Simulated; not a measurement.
# 1T-MnSe₂ monolayer from above and from the side

1T-MnSe₂ monolayer; a = 3.410 Å in the plane. This is the relaxed structure, by PBE with D3(BJ) dispersion.

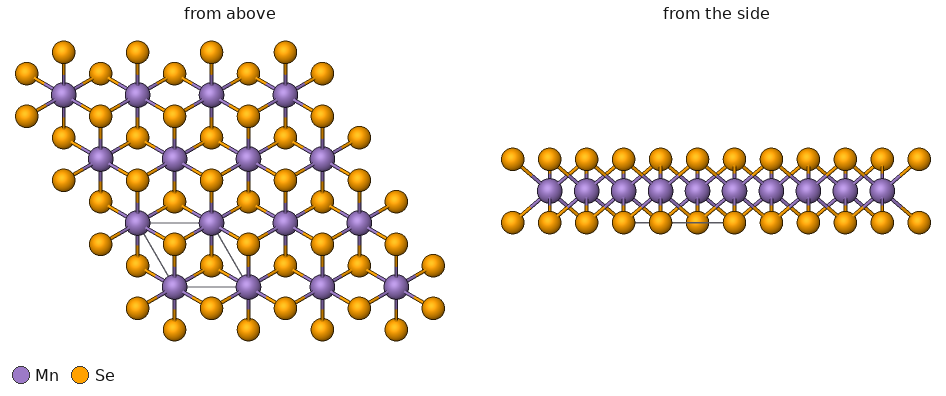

From bottom to top the planes hold Se, Mn, Se, and the layer measures 2.92 Å from the lowest to the highest nuclei. Each Mn has six Se neighbours, 2.45 Å away, at the corners of an octahedron. Seen from above, the upper and lower neighbours of Mn show at different places, turned by about 60°, which tells the octahedron from a prism.

Cost of the run (cell relaxation, PBE-D3(BJ), spin-polarised, MnSe2, 3 atoms, k-mesh 12×12×1, cutoff 420 eV): 33 s of wall time on 4 threads of Intel Xeon 6975P-C (Granite Rapids), shared host.
